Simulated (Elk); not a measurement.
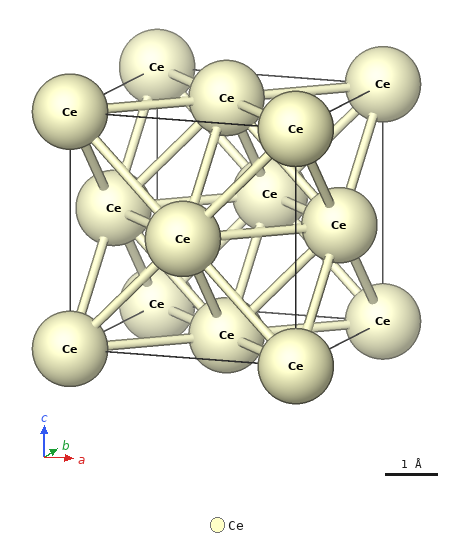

The structure (ball-and-stick view of the cell of the calculation, seen slightly off an axis).

# Run report: Ce, single-point calculation

Ce (4 atoms in the cell), computed with DFT, PBE, all-electron APW+lo, core hole, Dirac cores, scalar-relativistic bands, spin-polarised (Elk 11.2.3 (patched build)).

The structure was built on a prototype by a generator; it need not be a known phase. The run did not end well. It belongs to a series of runs on one base structure; here: hole of 1 electron in 4d5/2 of atom 1 (Ce).

**The input (elk.in)**
```
tasks
  0
  10

xctype
  20

rgkmax
  7.0

gmaxvr
  12.0

lmaxapw
  8

lmaxo
  6

lmaxi
  3

nrmtscf
  1.5

nempty
  12

epspot
  1e-06

epsengy
  1e-05

maxscl
  120

lradstp
  4

swidth
  0.003

reducebf
  0.5

spinpol
  .true.

sppath
  './'

avec
  8.94999454186 0.00000000000 0.00000000000
  0.00000000000 8.94999454186 0.00000000000
  0.00000000000 0.00000000000 8.94999454186

atoms
  2
  'Ce_h1.in'
  1
  0.000000000000 0.000000000000 0.000000000000   0.000 0.000 -0.500
  'Ce.in'
  3
  0.500000000000 0.500000000000 0.000000000000   0.000 0.000 -0.500
  0.500000000000 0.000000000000 0.500000000000   0.000 0.000 -0.500
  0.000000000000 0.500000000000 0.500000000000   0.000 0.000 -0.500

ngridk
  6 6 6

wplot
  150 100 1
  -0.45 0.75
```

Launch command:
```bash
OMP_NUM_THREADS=1 elk
```

**Standard output**
```
┌─────────────────────────────────┐
│ Elk code version 11.2.3 started │
└─────────────────────────────────┘

Info(readinput): the functional depends on the density's gradient
 twice the muffin-tin radial points are taken where nrmtscf is not given

┌──────────────────┐
│ Current task : 0 │
└──────────────────┘

Warning(gndstate): failed to reach self-consistency after 120 loops

┌───────────────────┐
│ Current task : 10 │
└───────────────────┘

Info(writedos):
 Total density of states written to TDOS.OUT

 Partial density of states written to PDOS_Sss_Aaaaa.OUT
 for all species and atoms

 Spin-quantisation axis :    0.000000000       0.000000000       1.000000000

 Eigenvalues of a random matrix symmetrised with the site
 symmetries in the Yₗₘ basis written to ELMIREP.OUT for all
 species and atoms. Degenerate eigenvalues correspond to
 irreducible representations of each site symmetry group

 Interstitial density of states written to IDOS.OUT

 Fermi energy is at zero in plots

 DOS units are states/Hartree/unit cell

┌──────────────────┐
│ Elk code stopped │
└──────────────────┘
```

**INFO.OUT (set-up, first and last loops)**
```
┌─────────────────────────┐
│ Elk code version 11.2.3 │
└─────────────────────────┘

All units are atomic (Hartree, Bohr, etc.)

┌─────────────────────────────────────────────────┐
│ Ground-state run starting from atomic densities │
└─────────────────────────────────────────────────┘

Lattice vectors :
   8.949994542       0.000000000       0.000000000
   0.000000000       8.949994542       0.000000000
   0.000000000       0.000000000       8.949994542

Reciprocal lattice vectors :
  0.7020323060       0.000000000       0.000000000
   0.000000000      0.7020323060       0.000000000
   0.000000000       0.000000000      0.7020323060

Unit cell volume      :    716.9160634
Brillouin zone volume :   0.3459961718

Muffin-tin inner radius fraction :   0.1000000000E-01

Nuclei treated as point charges

Species : 1 (Ce_h1)
 parameters loaded from : Ce_h1.in
 name : cerium
 nuclear charge    :   -58.00000000
 electronic charge :    58.00000000
 atomic mass :    255415.8431
 muffin-tin radius :    3.000000000
 number of radial points in muffin-tin :   1049
 inner part over the whole radius :   0.9648254326E-02
 number on inner part of muffin-tin    :    757
 approximate nuclear radius :   0.9281611070E-04
 number of mesh points to nuclear radius :    396
 atomic positions (lattice), magnetic fields (Cartesian) :
  1 :   0.00000000  0.00000000  0.00000000    0.00000000  0.00000000 -0.50000000

Species : 2 (Ce)
 parameters loaded from : Ce.in
 name : cerium
 nuclear charge    :   -58.00000000
 electronic charge :    58.00000000
 atomic mass :    255415.8431
 muffin-tin radius :    3.000000000
 number of radial points in muffin-tin :   1049
 inner part over the whole radius :   0.9648254326E-02
 number on inner part of muffin-tin    :    757
 approximate nuclear radius :   0.9281611070E-04
 number of mesh points to nuclear radius :    396
 atomic positions (lattice), magnetic fields (Cartesian) :
  1 :   0.50000000  0.50000000  0.00000000    0.00000000  0.00000000 -0.50000000
  2 :   0.50000000  0.00000000  0.50000000    0.00000000  0.00000000 -0.50000000
  3 :   0.00000000  0.50000000  0.50000000    0.00000000  0.00000000 -0.50000000

Total number of atoms per unit cell :    4
Total muffin-tin volume :    452.3893421
 ratio of muffin-tin to unit cell volume :   0.6310213500

Spin treatment :
 spin-polarised
 global magnetic field (Cartesian) :    0.000000000       0.000000000       0.000000000
 collinear magnetisation in z-direction

Number of Bravais lattice symmetries :   48
Number of crystal symmetries         :   48
Crystal has inversion symmetry
Real symmetric eigensolver will be used

k-point grid :      6     6     6
k-point offset :    0.000000000       0.000000000       0.000000000
k-point set is reduced with full crystal symmetry group
Total number of k-points :       20

Muffin-tin radius times maximum |G+k| :    7.000000000
 using average radius
Maximum |G+k| for APW functions       :    2.333333333
Maximum (1/2)|G+k|²                   :    2.722222222
Maximum |G| for potential and density :    12.00000000
Constant for pseudocharge density :    9
 order of it for each species :   16  16
 order of it for pair densities of each species (exact exchange by exxq0 0: 16) :   10  10
Radial integration step length :    4

G-vector grid sizes :     35    35    35
Number of G-vectors :    20863

Maximum angular momentum used for
 APW functions            :    8
 outer part of muffin-tin :    6
 inner part of muffin-tin :    3

Total nuclear charge    :   -232.0000000
Total core charge       :    183.0000000
Total valence charge    :    49.00000000
Total excess charge     :    0.000000000
Total electronic charge :    232.0000000

Effective Wigner radius, rₛ :   0.9035743744

Number of empty states         :     48
Total number of valence states :    146
Total number of core states    :    184

Third-order local-orbitals added for an l without core states : T
Total number of local-orbitals :    108

Exchange-correlation functional :     20     0     0
 Perdew-Burke-Ernzerhof, Phys. Rev. Lett. 77, 3865 (1996)
 gradient requirement :    1
 generalised gradient approximation (GGA)

Smearing type :    3
 Fermi-Dirac
Smearing width :   0.3000000000E-02
Effective electronic temperature (K) :    947.3250744

Mixing type :    3
 Broyden mixing, J. Phys. A: Math. Gen. 17, L317 (1984)

Kohn-Sham potential initialised from atomic data

┌──────────────────────────────┐
│ Self-consistent loop started │
└──────────────────────────────┘

┌─────────────────┐
│ Loop number : 1 │
└─────────────────┘

Energies :
 Fermi                       :     0.29246533820022
 sum of occupied eigenvalues :     -21850.733993828
 electron kinetic            :      37956.132393264
 core electron kinetic       :      37732.034891872
 Coulomb                     :     -72576.105387561
 Coulomb potential           :     -58925.820862922
 nuclear-nuclear             :     -3446.5889213463
 electron-nuclear            :     -79417.015904906
 Hartree                     :      10287.499438692
 Madelung                    :     -43113.194956100
 xc potential                :     -880.99384659358
 xc effective B-field        :    -0.95782272201695E-02
 external B-field            :      0.0000000000000
 exchange                    :     -822.56923732088
 correlation                 :     -12.896035964144
 electron entropic           :    -0.35748914066578E-02
 total energy                :     -35455.441842474
 (external B-field energy excluded from total)

Density of states at Fermi energy :    121.0309017
 (states/Hartree/unit cell)

Estimated indirect band gap :   0.8239749477E-03
 from k-point 10 to k-point 13
Estimated direct band gap   :   0.1257265136E-02
 at k-point 10

Charges :
 core                        :    183.0000000
 valence                     :    49.00000000
 interstitial                :    7.797327623
 muffin-tins (core leakage)
  species : 1 (Ce_h1)
   atom 1                    :    55.41212618     (  0.5083418354E-04)
  species : 2 (Ce)
   atom 1                    :    56.26351540     (  0.6691529157E-04)
   atom 2                    :    56.26351540     (  0.6691529157E-04)
   atom 3                    :    56.26351540     (  0.6691529157E-04)
 total in muffin-tins        :    224.2026724
 total calculated charge     :    231.9977966
 total charge                :    232.0000000
 error                       :   0.2203417996E-02

Moments :
 interstitial                :   0.5295083484
 muffin-tins
  species : 1 (Ce_h1)
   atom 1                    :   0.4551584073
  species : 2 (Ce)
   atom 1                    :   0.3625500629
   atom 2                    :   0.3625500629
   atom 3                    :   0.3625500629
 total in muffin-tins        :    1.542808596
 total moment                :    2.072316945

┌─────────────────┐
│ Loop number : 2 │
└─────────────────┘

Energies :
 Fermi                       :     0.29265114141325
 sum of occupied eigenvalues :     -21852.584506402
 electron kinetic            :      37961.728922462
 core electron kinetic       :      37736.631016146
 Coulomb                     :     -72578.125018683
 Coulomb potential           :     -58924.697929118
 nuclear-nuclear             :     -3446.5889213463
 electron-nuclear            :     -79422.237530361
 Hartree                     :      10290.701433025
 Madelung                    :     -43115.776054123
 xc potential                :     -889.56897241935
 xc effective B-field        :    -0.97761547626672E-02
 external B-field            :      0.0000000000000
 exchange                    :     -822.67113713808
 correlation                 :     -12.896240636087
 electron entropic           :    -0.36218372764120E-02
 total energy                :     -35451.967095832
 (external B-field energy excluded from total)

Density of states at Fermi energy :    122.3054204
 (states/Hartree/unit cell)

Estimated indirect band gap :   0.7406828850E-03
 from k-point 13 to k-point 19
Estimated direct band gap   :   0.1032203466E-02
 at k-point 19

Charges :
 core                        :    183.0000000
 valence                     :    49.00000000
 interstitial                :    7.761349454
 muffin-tins (core leakage)
  species : 1 (Ce_h1)
   atom 1                    :    55.46921466     (  0.4982222755E-04)
  species : 2 (Ce)
   atom 1                    :    56.25647863     (  0.6608929335E-04)
   atom 2                    :    56.25647863     (  0.6608929335E-04)
   atom 3                    :    56.25647863     (  0.6608929335E-04)
 total in muffin-tins        :    224.2386505
 total calculated charge     :    231.9977875
 total charge                :    232.0000000
 error                       :   0.2212523689E-02

Moments :
 interstitial                :   0.5297041451
 muffin-tins
  species : 1 (Ce_h1)
   atom 1                    :   0.4864449266
  species : 2 (Ce)
   atom 1                    :   0.3619880562
   atom 2                    :   0.3619880562
   atom 3                    :   0.3619880562
 total in muffin-tins        :    1.572409095
 total moment                :    2.102113240

RMS change in Kohn-Sham potential (target) :    3.416321159     (  0.1000000000E-05)
Absolute change in total energy (target)   :    3.474746641     (  0.1000000000E-04)

[... loops left out ...]

┌───────────────────┐
│ Loop number : 119 │
└───────────────────┘

Energies :
 Fermi                       :     0.38392010732968
 sum of occupied eigenvalues :     -21819.400060784
 electron kinetic            :      38039.574900307
 core electron kinetic       :      37777.636815941
 Coulomb                     :     -72600.944690345
 Coulomb potential           :     -58853.722640652
 nuclear-nuclear             :     -3446.5889213463
 electron-nuclear            :     -79539.725296193
 Hartree                     :      10385.369527195
 Madelung                    :     -43174.083370018
 xc potential                :     -1005.2479841560
 xc effective B-field        :    -0.10994787395774E-01
 external B-field            :      0.0000000000000
 exchange                    :     -825.38984873348
 correlation                 :     -12.906049399677
 electron entropic           :    -0.11388948699819E-01
 total energy                :     -35399.677077120
 (external B-field energy excluded from total)

Density of states at Fermi energy :    369.5130132
 (states/Hartree/unit cell)

Estimated indirect band gap :   0.6327465213E-03
 from k-point 9 to k-point 20
Estimated direct band gap   :   0.7360602869E-03
 at k-point 9

Charges :
 core                        :    183.0000000
 valence                     :    49.00000000
 interstitial                :    6.447851597
 muffin-tins (core leakage)
  species : 1 (Ce_h1)
   atom 1                    :    53.02934651     (  0.1594928357E-03)
  species : 2 (Ce)
   atom 1                    :    57.50760063     (  0.4635543890E-04)
   atom 2                    :    57.50760063     (  0.4635543890E-04)
   atom 3                    :    57.50760063     (  0.4635543890E-04)
 total in muffin-tins        :    225.5521484
 total calculated charge     :    231.9976415
 total charge                :    232.0000000
 error                       :   0.2358531458E-02

Moments :
 interstitial                :  -0.1234695606
 muffin-tins
  species : 1 (Ce_h1)
   atom 1                    :  -0.2178075824E-02
  species : 2 (Ce)
   atom 1                    :  -0.5796514543
   atom 2                    :  -0.5796514543
   atom 3                    :  -0.5796514543
 total in muffin-tins        :   -1.741132439
 total moment                :   -1.864601999

RMS change in Kohn-Sham potential (target) :    1.473083635     (  0.1000000000E-05)
Absolute change in total energy (target)   :    38.39762430     (  0.1000000000E-04)

┌───────────────────┐
│ Loop number : 120 │
└───────────────────┘

Reached self-consistent loops maximum

Energies :
 Fermi                       :     0.37435426964484
 sum of occupied eigenvalues :     -21873.321222764
 electron kinetic            :      38044.364562387
 core electron kinetic       :      37769.887611917
 Coulomb                     :     -72638.904708265
 Coulomb potential           :     -58852.079497829
 nuclear-nuclear             :     -3446.5889213463
 electron-nuclear            :     -79618.267051661
 Hartree                     :      10425.951264742
 Madelung                    :     -43212.864959351
 xc potential                :     -1065.6061029278
 xc effective B-field        :    -0.64840666578267E-03
 external B-field            :      0.0000000000000
 exchange                    :     -826.78429699505
 correlation                 :     -12.911576390942
 electron entropic           :    -0.94704984313028E-02
 total energy                :     -35434.245489762
 (external B-field energy excluded from total)

Density of states at Fermi energy :    315.8675017
 (states/Hartree/unit cell)

Estimated indirect band gap :   0.2792251104E-03
 from k-point 9 to k-point 8
Estimated direct band gap   :   0.3791042304E-03
 at k-point 9

Charges :
 core                        :    183.0000000
 valence                     :    49.00000000
 interstitial                :    6.189895798
 muffin-tins (core leakage)
  species : 1 (Ce_h1)
   atom 1                    :    55.51535794     (  0.3876213397E-04)
  species : 2 (Ce)
   atom 1                    :    56.76491542     (  0.4353699368E-04)
   atom 2                    :    56.76491542     (  0.4353699368E-04)
   atom 3                    :    56.76491542     (  0.4353699368E-04)
 total in muffin-tins        :    225.8101042
 total calculated charge     :    231.9975103
 total charge                :    232.0000000
 error                       :   0.2489728339E-02

Moments :
 interstitial                :  -0.4008456881E-01
 muffin-tins
  species : 1 (Ce_h1)
   atom 1                    :  -0.1140633901E-01
  species : 2 (Ce)
   atom 1                    :  -0.1413323505
   atom 2                    :  -0.1413323505
   atom 3                    :  -0.1413323505
 total in muffin-tins        :  -0.4354033904
 total moment                :  -0.4754879592

┌──────────────────────────────┐
│ Self-consistent loop stopped │
└──────────────────────────────┘

Wrote STATE.OUT
```

**File EVALCORE.OUT**
```
Species :    1 (Ce_h1), atom :    1
 n =  1, l =  0, k =  1 :   -1478.262952
 n =  2, l =  0, k =  1 :   -236.2305745
 n =  2, l =  1, k =  1 :   -223.0107157
 n =  2, l =  1, k =  2 :   -206.5943429
 n =  3, l =  0, k =  1 :   -50.41926638
 n =  3, l =  1, k =  1 :   -44.82489332
 n =  3, l =  1, k =  2 :   -41.59455285
 n =  3, l =  2, k =  2 :   -31.82668201
 n =  3, l =  2, k =  3 :   -31.13211272
 n =  4, l =  0, k =  1 :   -9.714959120
 n =  4, l =  1, k =  1 :   -7.634892190
 n =  4, l =  1, k =  2 :   -6.940400127
 n =  4, l =  2, k =  2 :   -3.526075309
 n =  4, l =  2, k =  3 :   -3.404141010

Species :    2 (Ce), atom :    1
 n =  1, l =  0, k =  1 :   -1478.066189
 n =  2, l =  0, k =  1 :   -236.0624267
 n =  2, l =  1, k =  1 :   -222.8321601
 n =  2, l =  1, k =  2 :   -206.4193621
 n =  3, l =  0, k =  1 :   -50.36894914
 n =  3, l =  1, k =  1 :   -44.76916708
 n =  3, l =  1, k =  2 :   -41.54367780
 n =  3, l =  2, k =  2 :   -31.75872857
 n =  3, l =  2, k =  3 :   -31.06615729
 n =  4, l =  0, k =  1 :   -9.716151517
 n =  4, l =  1, k =  1 :   -7.636247043
 n =  4, l =  1, k =  2 :   -6.943100519
 n =  4, l =  2, k =  2 :   -3.529362527
 n =  4, l =  2, k =  3 :   -3.407834689

Species :    2 (Ce), atom :    2
 n =  1, l =  0, k =  1 :   -1478.066189
 n =  2, l =  0, k =  1 :   -236.0624267
 n =  2, l =  1, k =  1 :   -222.8321601
 n =  2, l =  1, k =  2 :   -206.4193621
 n =  3, l =  0, k =  1 :   -50.36894914
 n =  3, l =  1, k =  1 :   -44.76916708
 n =  3, l =  1, k =  2 :   -41.54367780
 n =  3, l =  2, k =  2 :   -31.75872857
 n =  3, l =  2, k =  3 :   -31.06615729
 n =  4, l =  0, k =  1 :   -9.716151517
 n =  4, l =  1, k =  1 :   -7.636247043
 n =  4, l =  1, k =  2 :   -6.943100519
 n =  4, l =  2, k =  2 :   -3.529362527
 n =  4, l =  2, k =  3 :   -3.407834689

Species :    2 (Ce), atom :    3
 n =  1, l =  0, k =  1 :   -1478.066189
 n =  2, l =  0, k =  1 :   -236.0624267
 n =  2, l =  1, k =  1 :   -222.8321601
 n =  2, l =  1, k =  2 :   -206.4193621
 n =  3, l =  0, k =  1 :   -50.36894914
 n =  3, l =  1, k =  1 :   -44.76916708
 n =  3, l =  1, k =  2 :   -41.54367780
 n =  3, l =  2, k =  2 :   -31.75872857
 n =  3, l =  2, k =  3 :   -31.06615729
 n =  4, l =  0, k =  1 :   -9.716151517
 n =  4, l =  1, k =  1 :   -7.636247043
 n =  4, l =  1, k =  2 :   -6.943100519
 n =  4, l =  2, k =  2 :   -3.529362527
 n =  4, l =  2, k =  3 :   -3.407834689
```

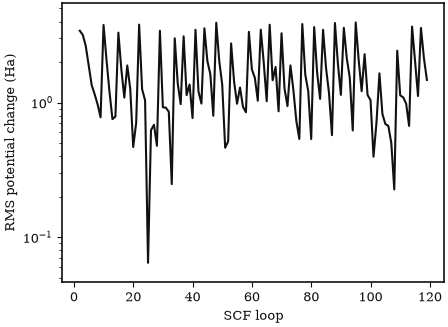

Convergence of the self-consistent field: RMS potential change against the SCF loop. The residual wanders between about 0.25 and 4 in the later steps with no lasting fall.

**Outcome**

```csv
quantity,value
outcome,not converged
space group (tolerance 0.01 Å),Fm-3m (225)
total energy,−35434.245490 hartree
Fermi energy,0.374354 hartree
gap on the k-point mesh,none (states at the Fermi level)
hardware,"1 thread of Arm Neoverse V2, 24 GiB of memory available, shared host"
wall time,11 min
peak memory,0.14 GiB
```

**What went wrong**

The run did not converge. Its last values are not results. Warnings of the run: failed to reach self-consistency after 120 loops.
